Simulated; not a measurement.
# The potential across 2H-TiI₂ bilayer, 2H (AA')

2H-TiI₂ bilayer, 2H (AA') between vacuum on both sides (PBE-D3(BJ), 12 × 12 k-points in the plane). The curve is the electrostatic potential energy of an electron, averaged over planes parallel to the surface; zero is the valence edge.

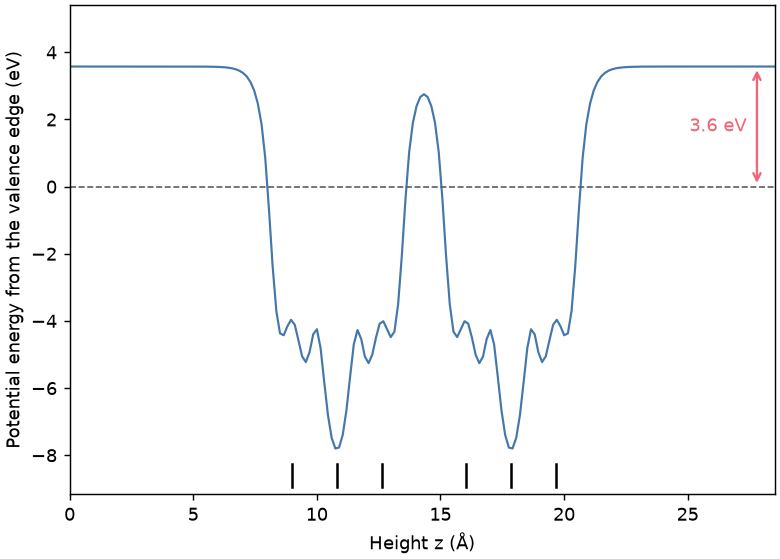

Away from the layers the potential is flat, and its height above the valence edge is the ionisation energy: 3.6 eV on both faces. The ticks at the foot mark the six atomic layers, 10.7 Å from the first to the last. Near the atoms the curve depends on how their cores are smoothed; only its flat parts count here. PBE puts the valence edge too high as a rule, so measured ionisation energies tend to be larger. Whether such a sheet can be made isn't tested here.

Values given without a source come from calculations.

Cost of the run (SCF, bands and DOS, PBE-D3(BJ), TiI2, 6 atoms, k-mesh 12×12×1, cutoff 420 eV): 23 s of wall time on 4 threads of Intel Xeon Platinum 8488C (Sapphire Rapids), shared host.
